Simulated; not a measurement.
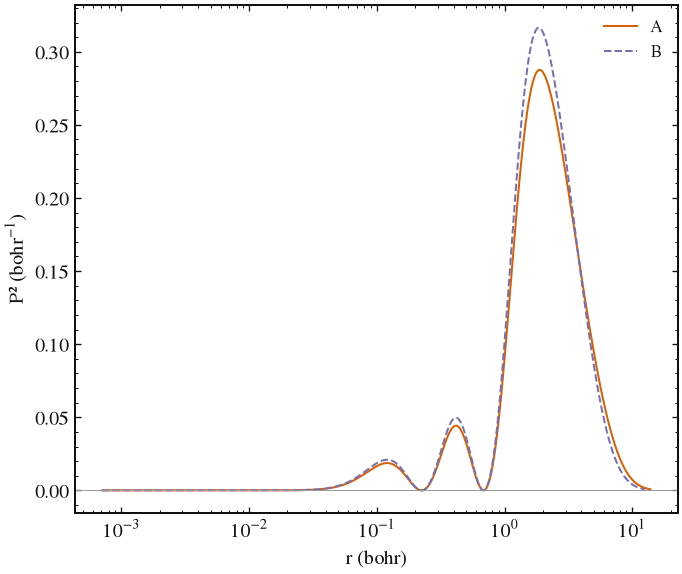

Atomic lutetium (Lu) was computed in two configurations: [Xe] 4f14 5d2 6s1; [Xe] 4f14 5d3. Computed with the in-house radial solver: scalar-relativistic Kohn-Sham, r2SCAN, spin-unpolarised, spherical densities, finite nucleus.

The plot shows P² of the 5d orbital in both runs (large components where relativistic).

Which curve belongs to which run?

A is [Xe] 4f14 5d3 (⟨r⟩ = 3.48 bohr, eigenvalue −1.09 eV); B is [Xe] 4f14 5d2 6s1 (⟨r⟩ = 3.20 bohr, eigenvalue −1.22 eV). The orbital is smaller where the other electrons screen the nucleus less.

Run times: of two timed runs behind this, the shorter needed 0.18 s of wall time and the longer 0.21 s, on one thread (processor not recorded).
